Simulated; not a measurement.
## Σ3 (112) boundary in fcc Rh, starting shift (0, 0.5): structure and resistance

How much does the Σ3 (112) boundary in fcc Rh, starting shift (0, 0.5) reflect electrons?

Main program and level: unnamed code; plane-wave DFT, PBE, PAW files; relaxation of a bicrystal slab with its lowest layers held; PAW set soft_1, in the first sound run; inputs show where later runs differ.

## (1) The starting structure

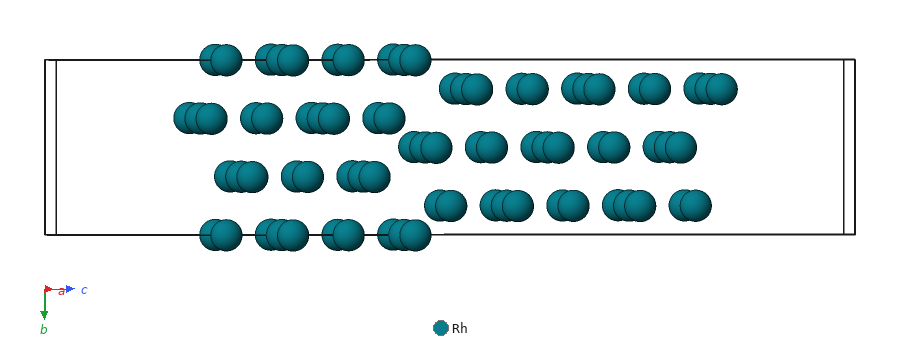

Start, viewed from the side, with the c axis across the page; rhodium blue. 2×1×1 cells are drawn. Some periodic images of atoms are drawn too.

The cell holds 26 atoms: 26 Rh. Its edges and angles: a = 2.689 Å, b = 6.587 Å, c = 30.431 Å, α = 90.0°, β = 90.0°, γ = 90.0°. It derives from Rh. built on the (1 1 2) plane; 0 overlapping atoms removed and the grains opened by 0.8 Å. Vacuum lies along c.

## (2) Relaxing the bicrystal

The boundary is built by mirroring the lower grain in the boundary plane and removing any atoms that overlap. A thin bicrystal slab is relaxed first, with the lowest layers held and the upper grain free to shift and open.

The input, input.yaml:

```yaml
crystal:
  lattice:
    - [2.6891977995, 0.0, 0.0]
    - [0.0, 6.5871624263, 0.0]
    - [0.0, 0.0, 30.4313088808]
  atoms:
    - { symbol: Rh, position: [0.9999999998, 0.3333333334, 0.1643044675] }
    - { symbol: Rh, position: [0.4999999998, 0.0, 0.1898145282] }
    - { symbol: Rh, position: [0.9999999999, 0.6666666667, 0.2153245889] }
    - { symbol: Rh, position: [0.4999999999, 0.3333333334, 0.2408346496] }
    - { symbol: Rh, position: [0.9999999999, 0.0, 0.2663447103] }
    - { symbol: Rh, position: [0.4999999999, 0.6666666667, 0.291854771] }
    - { symbol: Rh, position: [0.9999999999, 0.3333333334, 0.3173648317] }
    - { symbol: Rh, position: [0.4999999999, 0.0, 0.3428748924] }
    - { symbol: Rh, position: [1.0, 0.6666666667, 0.3683849531] }
    - { symbol: Rh, position: [0.5, 0.3333333333, 0.3938950138] }
    - { symbol: Rh, position: [0.0, 0.0, 0.4194050745] }
    - { symbol: Rh, position: [0.0, 0.5, 0.4456937893] }
    - { symbol: Rh, position: [0.5, 0.8333333333, 0.47120385] }
    - { symbol: Rh, position: [1.0, 0.1666666667, 0.4967139107] }
    - { symbol: Rh, position: [0.4999999999, 0.5, 0.5222239713] }
    - { symbol: Rh, position: [0.9999999999, 0.8333333334, 0.547734032] }
    - { symbol: Rh, position: [0.4999999999, 0.1666666667, 0.5732440927] }
    - { symbol: Rh, position: [0.9999999999, 0.5, 0.5987541534] }
    - { symbol: Rh, position: [0.4999999999, 0.8333333334, 0.6242642141] }
    - { symbol: Rh, position: [0.9999999999, 0.1666666667, 0.6497742748] }
    - { symbol: Rh, position: [0.4999999998, 0.5, 0.6752843355] }
    - { symbol: Rh, position: [0.9999999998, 0.8333333334, 0.7007943962] }
    - { symbol: Rh, position: [0.4999999998, 0.1666666667, 0.7263044569] }
    - { symbol: Rh, position: [0.9999999998, 0.5000000001, 0.7518145176] }
    - { symbol: Rh, position: [0.4999999998, 0.8333333334, 0.7773245783] }
    - { symbol: Rh, position: [0.9999999997, 0.1666666667, 0.802834639] }
kpoints:
  mp_grid: { grid: [9, 4, 1] }
hamiltonian:
  xc: pbe
  pseudopotentials: { kind: paw, paw: { folder: soft_1 } }
scf:
  occupations: { method: fermi_dirac, width: 0.1 }
relax:
  f_tol: 0.03
  max_steps: 80
  constraints: [{ sites: [0, 1, 2, 3] }]
```

Run with:

```sh
dft run input.yaml --threads 4 --pin off --max-ram 15360MiB --backend cpu --events-out ev --progress --plain --runs-dir out
```

Numbers of over 12 decimals in the logs are rounded to 6 here.

Output:

```text
Engine: dft, aarch64-unknown-linux-gnu
Pseudopotentials: kind: paw
Pseudopotential: Rh, paw, valence charge 17, recommended cutoff 420 eV (normal), soft_1/Rh.paw
Functional definition: PBE
  parameter kappa = 0.804
  parameter beta = 0.066725
  exchange = pbe_x(kappa = kappa, mu = beta*pi^2/3)
  correlation = pbe_c(beta = beta)
Crystal: 26 atoms, lattice volume = 539.066 Å³
Basis set: ecut = 420 eV, 10571 PW (Γ), exchange–correlation on 36×90×432 points (8 copies of the dense FFT grid, shifted against one another)
Bands: 266, of which v1, the nominal top of the filled ones, is band 221 counted from 1 (220 counted from 0)
Symmetry: 2 space group operations
Space group: Pm (ITA 6), of the structure as read, at distance tolerance 8.1e-5 Å
k-points: 15 of 36 (time reversal used)
Non-local potential: Rh, projectors of the file, l = 0: 3, l = 1: 2, l = 2: 2, l = 3: 1
PAW form: soft (Blöchl's): semilocal exchange-correlation on the pseudo side does not see the compensation charge
PAW one-centre angular grid: Rh, 590 points (default); XC on 64 Gauss nodes
Initial density: superposition of atomic densities (neutral atoms: chi_scale 0, normalization atom)
Initial wavefunctions: pseudopotential atomic-orbital guess
Functional: x = pbe(κ = 0.804, μ = 0.219515), c = pbe(β = 0.066725)
SCF iter   1: F=—  HF=-166480.763365 eV  |F-HF|=—  |Δ(HF+E_count)|=         —  Δρ=8.47e-2  dr2=5.79e1  ethr=3.10e-3  ⟨swp⟩=6.0  Hψ=13738  notcnv=0  defer=87
preconditioner: auto → LDOS  [metal: Δε(μ)=0.004 eV  Ē_g=6.012 eV  σ=0.100 eV  W_gap=0.01  n_scr=154 (ndim 8)  ℏωp=24.5 eV  f_vac=0.301  D(μ)=35.41/eV (n_scr^D=400)  β→1.0]
SCF iter   2: F=—  HF=-166486.837515 eV  |F-HF|=—  |Δ(HF+E_count)|=    6.07e0  Δρ=1.05e-1  dr2=5.73e1  ethr=3.10e-3  ⟨swp⟩=3.0  Hψ=10649  notcnv=0  defer=160
SCF iter   3: F=—  HF=-166469.704183 eV  |F-HF|=—  |Δ(HF+E_count)|=    1.71e1  Δρ=1.69e-2  dr2=1.40e0  ethr=3.10e-3  ⟨swp⟩=2.0  Hψ=8269  notcnv=0  defer=209
SCF iter   4: F=—  HF=-166469.339044 eV  |F-HF|=—  |Δ(HF+E_count)|=   3.65e-1  Δρ=3.75e-3  dr2=2.25e-1  ethr=3.17e-4  ⟨swp⟩=3.1  Hψ=9707  notcnv=0  defer=199
SCF iter   5: F=—  HF=-166469.309681 eV  |F-HF|=—  |Δ(HF+E_count)|=   2.94e-2  Δρ=1.25e-3  dr2=1.74e-2  ethr=5.10e-5  ⟨swp⟩=2.0  Hψ=5681  notcnv=0  defer=199
SCF iter   6: F=—  HF=-166469.307968 eV  |F-HF|=—  |Δ(HF+E_count)|=   1.71e-3  Δρ=3.95e-4  dr2=2.44e-3  ethr=3.93e-6  ⟨swp⟩=3.1  Hψ=8287  notcnv=0  defer=199
SCF iter   7: F=—  HF=-166469.307867 eV  |F-HF|=—  |Δ(HF+E_count)|=   1.01e-4  Δρ=2.27e-4  dr2=4.59e-4  ethr=5.51e-7  ⟨swp⟩=2.1  Hψ=5580  notcnv=0  defer=199
SCF iter   8: F=—  HF=-166469.307791 eV  |F-HF|=—  |Δ(HF+E_count)|=   7.57e-5  Δρ=6.21e-5  dr2=6.85e-5  ethr=1.04e-7  ⟨swp⟩=2.1  Hψ=5659  notcnv=0  defer=199
SCF iter   9: F=-166469.307788 eV  HF=-166469.307797 eV  |F-HF|=8.40e-6  |Δ(HF+E_count)|=   5.58e-6  Δρ=3.15e-5  dr2=1.20e-5  ethr=5.09e-9  ⟨swp⟩=4.9  Hψ=12916  notcnv=0
SCF 1 converged in 9 iterations: F = -166469.307788 eV  dr2 = 1.20e-5
  greatest PAW one-centre occupation: 1.000 electrons in one spin orbital (limit 2), on the Rh atom at site 9 (counted from 0), in its partial waves of l = 0
relax step   1: F+E_penalty+E_count = -166469.30778835 eV  Δ(F+E_penalty+E_count) = +0.000e0 eV  max|allowed force component| = 3.691e0 eV/Å  Δτ_max = 0.0000 Å  (9 SCF iters, dr2 threshold 2.25e-5 eV, accepted)
Initial density: handed on by an earlier stage of this run
Initial wavefunctions: those handed on with the density
iter 1 solved again at ethr=1.17e-3 eV; its pass at ethr=3.10e-3 eV (dr2=5.19e0 eV) is discarded
SCF iter   1: F=—  HF=-166470.612287 eV  |F-HF|=—  |Δ(HF+E_count)|=         —  Δρ=1.75e-2  dr2=5.18e0  ethr=1.17e-3  ⟨swp⟩=1.2  Hψ=14928  notcnv=0  defer=183
preconditioner: auto → LDOS  [metal: Δε(μ)=0.008 eV  Ē_g=5.773 eV  σ=0.100 eV  W_gap=0.02  n_scr=154 (ndim 8)  ℏωp=24.5 eV  f_vac=0.300  D(μ)=38.37/eV (n_scr^D=430)  β→1.0]
SCF iter   2: F=—  HF=-166470.537718 eV  |F-HF|=—  |Δ(HF+E_count)|=   7.46e-2  Δρ=7.51e-3  dr2=1.17e0  ethr=1.17e-3  ⟨swp⟩=2.3  Hψ=5980  notcnv=0  defer=183
SCF iter   3: F=—  HF=-166470.502663 eV  |F-HF|=—  |Δ(HF+E_count)|=   3.51e-2  Δρ=6.10e-3  dr2=3.91e-1  ethr=2.65e-4  ⟨swp⟩=2.3  Hψ=6935  notcnv=0  defer=186
SCF iter   4: F=—  HF=-166470.425683 eV  |F-HF|=—  |Δ(HF+E_count)|=   7.70e-2  Δρ=9.54e-4  dr2=1.32e-2  ethr=8.85e-5  ⟨swp⟩=2.8  Hψ=7387  notcnv=0  defer=188
SCF iter   5: F=—  HF=-166470.423304 eV  |F-HF|=—  |Δ(HF+E_count)|=   2.38e-3  Δρ=2.23e-4  dr2=9.91e-4  ethr=2.99e-6  ⟨swp⟩=2.5  Hψ=6883  notcnv=0  defer=188
SCF iter   6: F=—  HF=-166470.423276 eV  |F-HF|=—  |Δ(HF+E_count)|=   2.78e-5  Δρ=8.08e-5  dr2=1.12e-4  ethr=2.24e-7  ⟨swp⟩=2.1  Hψ=5444  notcnv=0  defer=188
SCF iter   7: F=-166470.423280 eV  HF=-166470.423286 eV  |F-HF|=6.42e-6  |Δ(HF+E_count)|=   1.02e-5  Δρ=2.96e-5  dr2=8.94e-6  ethr=2.26e-8  ⟨swp⟩=2.9  Hψ=13043  notcnv=0
SCF 2 converged in 7 iterations: F = -166470.423280 eV  dr2 = 8.94e-6
relax step   2: F+E_penalty+E_count = -166470.42327999 eV  Δ(F+E_penalty+E_count) = -1.115e0 eV  max|allowed force component| = 6.738e-1 eV/Å  Δτ_max = 0.1942 Å  (7 SCF iters, dr2 threshold 1.00e-4 eV, accepted)
iter 1 solved again at ethr=1.96e-3 eV; its pass at ethr=3.10e-3 eV (dr2=8.66e0 eV) is discarded
SCF iter   1: F=—  HF=-166470.798427 eV  |F-HF|=—  |Δ(HF+E_count)|=         —  Δρ=1.89e-2  dr2=8.71e0  ethr=1.96e-3  ⟨swp⟩=1.0  Hψ=14896  notcnv=0  defer=167
preconditioner: auto → LDOS  [metal: Δε(μ)=0.009 eV  Ē_g=5.713 eV  σ=0.100 eV  W_gap=0.02  n_scr=154 (ndim 8)  ℏωp=24.5 eV  f_vac=0.294  D(μ)=38.99/eV (n_scr^D=430)  β→1.0]
SCF iter   2: F=—  HF=-166470.608818 eV  |F-HF|=—  |Δ(HF+E_count)|=   1.90e-1  Δρ=6.30e-3  dr2=2.81e-1  ethr=1.96e-3  ⟨swp⟩=2.0  Hψ=4394  notcnv=0  defer=167
SCF iter   3: F=—  HF=-166470.567108 eV  |F-HF|=—  |Δ(HF+E_count)|=   4.17e-2  Δρ=3.55e-3  dr2=1.14e-1  ethr=6.35e-5  ⟨swp⟩=2.4  Hψ=7648  notcnv=0  defer=179
SCF iter   4: F=—  HF=-166470.548465 eV  |F-HF|=—  |Δ(HF+E_count)|=   1.86e-2  Δρ=8.81e-4  dr2=8.57e-3  ethr=2.57e-5  ⟨swp⟩=2.2  Hψ=6407  notcnv=0  defer=179
SCF iter   5: F=—  HF=-166470.546581 eV  |F-HF|=—  |Δ(HF+E_count)|=   1.88e-3  Δρ=2.24e-4  dr2=7.40e-4  ethr=1.94e-6  ⟨swp⟩=2.9  Hψ=7102  notcnv=0  defer=187
SCF iter   6: F=—  HF=-166470.546589 eV  |F-HF|=—  |Δ(HF+E_count)|=   7.89e-6  Δρ=1.08e-4  dr2=1.18e-4  ethr=1.67e-7  ⟨swp⟩=2.1  Hψ=5774  notcnv=0  defer=187
SCF iter   7: F=-166470.546575 eV  HF=-166470.546585 eV  |F-HF|=1.01e-5  |Δ(HF+E_count)|=   3.71e-6  Δρ=2.63e-5  dr2=1.23e-5  ethr=6.42e-9  ⟨swp⟩=3.4  Hψ=14622  notcnv=0
SCF 3 converged in 7 iterations: F = -166470.546575 eV  dr2 = 1.23e-5
  greatest PAW one-centre occupation: 1.000 electrons in one spin orbital (limit 2), on the Rh atom at site 12 (counted from 0), in its partial waves of l = 0
relax step   3: F+E_penalty+E_count = -166470.54657535 eV  Δ(F+E_penalty+E_count) = -1.233e-1 eV  max|allowed force component| = 8.589e-2 eV/Å  Δτ_max = 0.1923 Å  (7 SCF iters, dr2 threshold 2.84e-5 eV, accepted)
SCF iter   1: F=—  HF=-166470.577737 eV  |F-HF|=—  |Δ(HF+E_count)|=         —  Δρ=5.75e-3  dr2=7.39e-1  ethr=1.88e-3  ⟨swp⟩=3.9  Hψ=7820  notcnv=0  defer=187
preconditioner: auto → LDOS  [metal: Δε(μ)=0.002 eV  Ē_g=5.698 eV  σ=0.100 eV  W_gap=0.01  n_scr=154 (ndim 8)  ℏωp=24.5 eV  f_vac=0.292  D(μ)=39.58/eV (n_scr^D=438)  β→1.0]
SCF iter   2: F=—  HF=-166470.563971 eV  |F-HF|=—  |Δ(HF+E_count)|=   1.38e-2  Δρ=2.16e-3  dr2=8.59e-2  ethr=1.67e-4  ⟨swp⟩=1.8  Hψ=5036  notcnv=0  defer=187
SCF iter   3: F=—  HF=-166470.556926 eV  |F-HF|=—  |Δ(HF+E_count)|=   7.05e-3  Δρ=1.52e-3  dr2=2.05e-2  ethr=1.94e-5  ⟨swp⟩=2.5  Hψ=7471  notcnv=0  defer=187
SCF iter   4: F=—  HF=-166470.553497 eV  |F-HF|=—  |Δ(HF+E_count)|=   3.43e-3  Δρ=3.91e-4  dr2=1.50e-3  ethr=4.64e-6  ⟨swp⟩=2.1  Hψ=5693  notcnv=0  defer=187
SCF iter   5: F=—  HF=-166470.553268 eV  |F-HF|=—  |Δ(HF+E_count)|=   2.28e-4  Δρ=8.90e-5  dr2=1.92e-4  ethr=3.40e-7  ⟨swp⟩=2.0  Hψ=6040  notcnv=0  defer=187
SCF iter   6: F=—  HF=-166470.553265 eV  |F-HF|=—  |Δ(HF+E_count)|=   3.10e-6  Δρ=2.97e-5  dr2=1.01e-5  ethr=4.34e-8  ⟨swp⟩=2.0  Hψ=6173  notcnv=0  defer=187
SCF iter   7: F=—  HF=-166470.553027 eV  |F-HF|=—  |Δ(HF+E_count)|=   2.38e-4  Δρ=1.06e-5  dr2=2.33e-6  ethr=2.28e-9  ⟨swp⟩=2.0  Hψ=5856  notcnv=0  defer=187
SCF iter   8: F=—  HF=-166470.553027 eV  |F-HF|=—  |Δ(HF+E_count)|=   2.86e-8  Δρ=3.19e-6  dr2=1.89e-7  ethr=5.27e-10  ⟨swp⟩=1.6  Hψ=4347  notcnv=0  defer=187
SCF iter   9: F=-166470.553027 eV  HF=-166470.553027 eV  |F-HF|=4.89e-9  |Δ(HF+E_count)|=   2.21e-8  Δρ=1.51e-6  dr2=1.38e-8  ethr=2.26e-11  ⟨swp⟩=4.3  Hψ=12567  notcnv=0
SCF 4 converged in 9 iterations: F = -166470.553027 eV  dr2 = 1.38e-8
relax step   4: F+E_penalty+E_count = -166470.55302745 eV  Δ(F+E_penalty+E_count) = -6.452e-3 eV  max|allowed force component| = 2.169e-2 eV/Å  Δτ_max = 0.0516 Å  (9 SCF iters, accepted)
SCF converged after 9 iterations
Free energy (F): -166470.553027 eV
Harris-Foulkes:  -166470.553027 eV  (|F-HF|=4.89e-9)
Internal energy: -166469.231114 eV  (E = F + TS)
E sigma→0 (E₀):  -166469.892071 eV
Entropy (-TS):   -1.321913 eV (-50.843 meV/atom)
Fermi energy:    13.197103 eV
--- Per-component energies (eV) ---
  E_band       = -6196.328765
  E_kinetic    = 13954.884358
  E_local      = -557204.017158  (includes V_loc(G=0)·N_el)
  E_nonlocal   = 7763.182032
  E_hartree    = 271687.415045
  E_xc         = -5235.957438
  E_vxc        = -6569.122707  (∫ρ·V_xc dr)
  E_paw        = -93688.941282  (= ΣΔE_a)
  E_vpaw       = -7516.078869  (= ΣTr[D̂ρ^β])
  E_aug_tail   = 0.001846  (compensation charges beyond the density's cutoff)
  E_ewald      = 196254.201482
  E_smearing   = -1.321913  (= −TS)
  E_closure    = -0.000000  (closes the sum)
  Σ components = -166470.553027   (vs F -166470.553027, Δ=0.00e0)
--- Forces (eV/Å), atoms counted from 1 ---
  atom   1  Rh     0.00000000    -0.17290886     0.55533711
  atom   2  Rh     0.00000000     0.13616034     0.07141934
  atom   3  Rh    -0.00000000     0.06541903    -0.25578055
  atom   4  Rh    -0.00000000    -0.02890688    -0.36068299
  atom   5  Rh     0.00000000    -0.00489257     0.00942274
  atom   6  Rh    -0.00000000     0.00262238    -0.01197176
  atom   7  Rh    -0.00000000    -0.00360588    -0.00811345
  atom   8  Rh    -0.00000000     0.00658030    -0.00778384
  atom   9  Rh     0.00000000     0.00389452    -0.00348335
  atom  10  Rh     0.00000000     0.00929530     0.00379048
  atom  11  Rh     0.00000000    -0.02168637     0.01350616
  atom  12  Rh     0.00000000    -0.01661368     0.01135802
  atom  13  Rh     0.00000000     0.02028200     0.00050681
  atom  14  Rh     0.00000000     0.00298309     0.00344103
  atom  15  Rh    -0.00000000     0.00451510    -0.00464044
  atom  16  Rh     0.00000000    -0.00557263    -0.00958083
  atom  17  Rh     0.00000000     0.00144708    -0.00777472
  atom  18  Rh     0.00000000    -0.00189095    -0.01909199
  atom  19  Rh     0.00000000    -0.00032513    -0.01601177
  atom  20  Rh    -0.00000000     0.00181445    -0.00977123
  atom  21  Rh    -0.00000000    -0.00190282    -0.00093932
  atom  22  Rh     0.00000000    -0.00110986     0.00668346
  atom  23  Rh     0.00000000     0.00317874     0.00716222
  atom  24  Rh     0.00000000    -0.00109213     0.01351493
  atom  25  Rh    -0.00000000    -0.00282846     0.01647095
  atom  26  Rh    -0.00000000     0.00515213     0.00303866
  max |Σ_I F_I| component: 2.56e-5 eV/Å
--- Relaxed structure (4 steps of the walk, 4 accepted, 0 SCFs on fresh bases) ---
  F+E_penalty+E_count = -166470.55302745 eV   max|allowed force component| = 2.169e-2 eV/Å
  atoms:
    - { symbol: Rh, position: [1.0, 0.333333, 0.164304] }
    - { symbol: Rh, position: [0.5, 0.0, 0.189815] }
    - { symbol: Rh, position: [1.0, 0.6666666667, 0.215325] }
    - { symbol: Rh, position: [0.5, 0.333333, 0.240835] }
    - { symbol: Rh, position: [1.0, -0.0041973, 0.266102] }
    - { symbol: Rh, position: [0.5, 0.664773, 0.292823] }
    - { symbol: Rh, position: [1.0, 0.332807, 0.316707] }
    - { symbol: Rh, position: [0.5, -0.00282221, 0.343426] }
    - { symbol: Rh, position: [1.0, 0.666220, 0.371207] }
    - { symbol: Rh, position: [0.5, 0.328323, 0.393251] }
    - { symbol: Rh, position: [-2.5298686243578785e-17, 0.00408726, 0.419661] }
    - { symbol: Rh, position: [-1.3225029274312536e-17, 0.506298, 0.455560] }
    - { symbol: Rh, position: [0.5, 0.829478, 0.482556] }
    - { symbol: Rh, position: [1.0, 0.167682, 0.503596] }
    - { symbol: Rh, position: [0.5, 0.497428, 0.531866] }
    - { symbol: Rh, position: [1.0, 0.832907, 0.558795] }
    - { symbol: Rh, position: [0.5, 0.166110, 0.582201] }
    - { symbol: Rh, position: [1.0, 0.498741, 0.609950] }
    - { symbol: Rh, position: [0.5, 0.833105, 0.635494] }
    - { symbol: Rh, position: [1.0, 0.167165, 0.660341] }
    - { symbol: Rh, position: [0.5, 0.499301, 0.687215] }
    - { symbol: Rh, position: [1.0, 0.830922, 0.711735] }
    - { symbol: Rh, position: [0.5, 0.168102, 0.736994] }
    - { symbol: Rh, position: [1.0, 0.501679, 0.765400] }
    - { symbol: Rh, position: [0.5, 0.833767, 0.787634] }
    - { symbol: Rh, position: [1.0, 0.161178, 0.811434] }
```

Run time: 6.3 min. Hardware: 4 threads of Arm Neoverse V1, shared host; peak memory 3.4 GiB; 25 min of CPU time.

Relaxation path:

| step | energy less that of the first step (eV) | largest force component (eV/Å) |
| --- | --- | --- |
| 1 | 0.0000 | 3.6907 |
| 2 | -1.1155 | 0.6738 |
| 3 | -1.2388 | 0.0859 |
| 4 | -1.2452 | 0.0217 |

The run keeps the 2 symmetry operations that it works with, so distortions that break them were not tested.

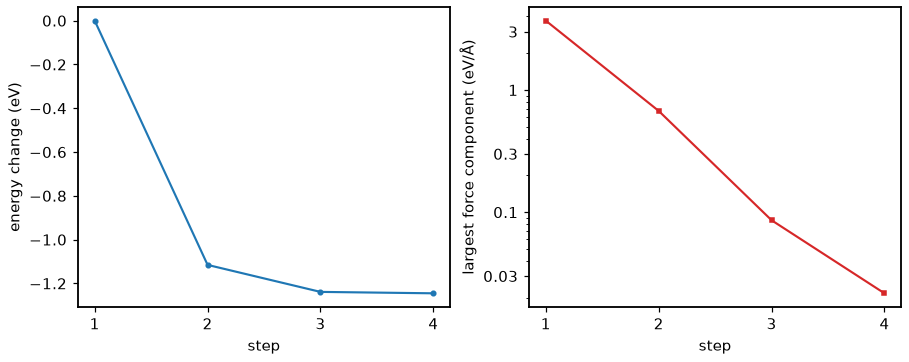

Energy and largest force along the relaxation.

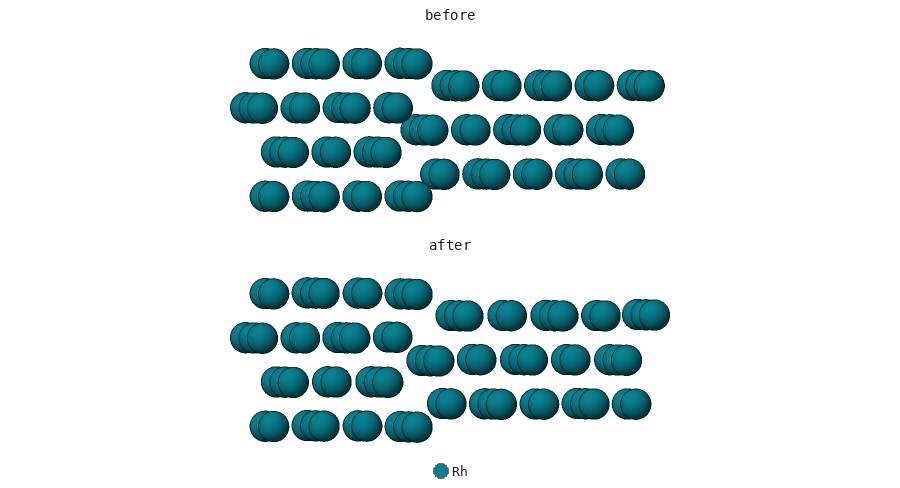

Before and after, at one scale.

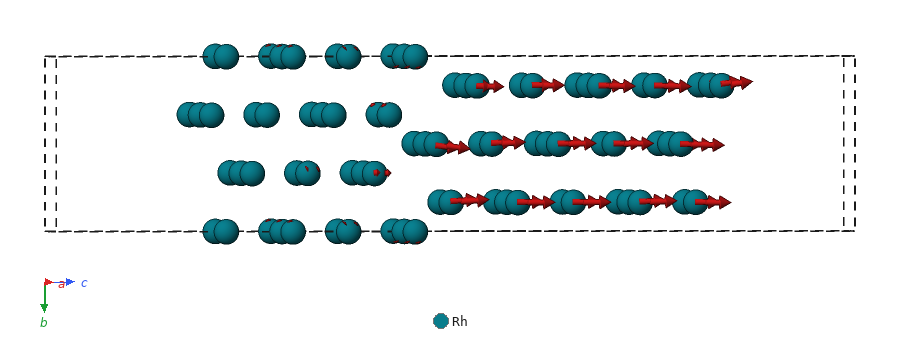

Displacements in the relaxation, exaggerated; the longest in the cell stands for 0.41 Å. 2×1×1 cells are drawn. Some periodic images of atoms are drawn too.

The atoms that moved most (Å):

| atom | dx | dy | dz | length |
| --- | --- | --- | --- | --- |
| Rh24 | 0.000 | 0.011 | 0.413 | 0.414 |
| Rh21 | 0.000 | -0.005 | 0.363 | 0.363 |
| Rh13 | 0.000 | -0.025 | 0.345 | 0.346 |
| Rh19 | 0.000 | -0.002 | 0.342 | 0.342 |
| Rh18 | 0.000 | -0.008 | 0.341 | 0.341 |
| Rh16 | 0.000 | -0.003 | 0.337 | 0.337 |
| Rh22 | 0.000 | -0.016 | 0.333 | 0.333 |
| Rh23 | 0.000 | 0.009 | 0.325 | 0.325 |

This step gave:

- free energy: -166470.5530 eV
- energy at zero smearing: -166469.8921 eV
- Fermi energy: 13.20 eV

The largest force component on a free atom ends at 0.022 eV/Å, under the tolerance of 0.03, after 4 steps.

(Part 1 of 3 ends here.)

[Logs are printed without paths, hosts, clocks, repeated set-up lines and the standing remarks that a program may print on its own settings, such as how far it seeks lower states.]

[Hosts, paths, dates, database ids (printed as entryN), source tags and the programs' standing remarks are cut or masked in the printed files.]
